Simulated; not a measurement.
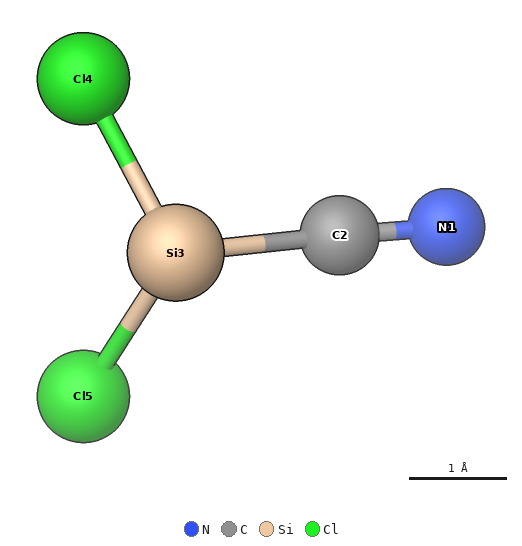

Figure 1. The input geometry (ball-and-stick view, seen at a tilt; atoms are numbered from 1 in the order of the input).

**Run report: CCl₂NSi, single-point calculation**

System: CCl₂NSi, multiplicity 2, SMILES N#C[Si](Cl)Cl.
Method: BLYP/def2-SVP, UKS.

The geometry was optimised with PBE0/def2-SVP.

**The input**
```yaml
crystal:
  periodic: [false, false, false]
  atoms:
    - {symbol: N, position_ang: [1.203466, -1.325718, 1.506796]}
    - {symbol: C, position_ang: [0.687160, -0.716583, 0.663555]}
    - {symbol: Si, position_ang: [-0.015130, 0.180939, -0.791685]}
    - {symbol: Cl, position_ang: [-1.968268, -0.402020, -0.999915]}
    - {symbol: Cl, position_ang: [0.142572, 2.189681, -0.420152]}
basis:
  gaussian:
    orbitals: def2-SVP
magnetization:
  spin_polarized: true
  initial_magnetization: 1
hamiltonian:
  xc: {name: BLYP}
```

Run as:
```bash
dft run job.yaml --threads 1 --pin off --max-ram 3480MiB --events-out events.jsonl --progress --plain --runs-dir runs
```

**Log**
```
Functional definition: BLYP
  name "BLYP"
  parameter beta = 0.0042
  parameter a = 0.04918
  parameter b = 0.132
  parameter c = 0.2533
  parameter d = 0.349
  exchange = b88_x(beta = beta)
  correlation = lyp_c(a = a, b = b, c = c, d = d)
916 factors; their error is unknown
mean field evaluation 1: about -35429.5697 eV, gradient 3.7e1 eV
mean field evaluation 2: about -35278.8535 eV, gradient 1.3e2 eV
mean field evaluation 4: about -35435.2489 eV, gradient 2.4e1 eV
mean field evaluation 8: about -35437.6414 eV, gradient 9.6e-2 eV
mean field evaluation 16: about -35437.5710 eV, gradient 1.9e-4 eV
mean field -35437.57103175 eV, -1302.3067149685 hartree, gradient 4.9e-5 eV, S^2 0.751374; 0 other end points of the search recorded, 0 dependent functions left out
reference -35437.57132589 eV, -1302.3067257781 hartree; 31, 30 occupied and 51, 52 virtual orbitals, 916 factors
Total energy: -35437.57132589 eV, -1302.3067257781 hartree
```

**Summary**

```csv
quantity,value
outcome,converged
total energy,−1302.306726 hartree
basis functions,82
⟨S²⟩,0.751
SCF solution under orbital rotations,stable
hardware,"1 thread of Arm Neoverse V2, 24 GiB of memory available, shared host"
wall time,3.9 s
peak memory,0.13 GiB
```
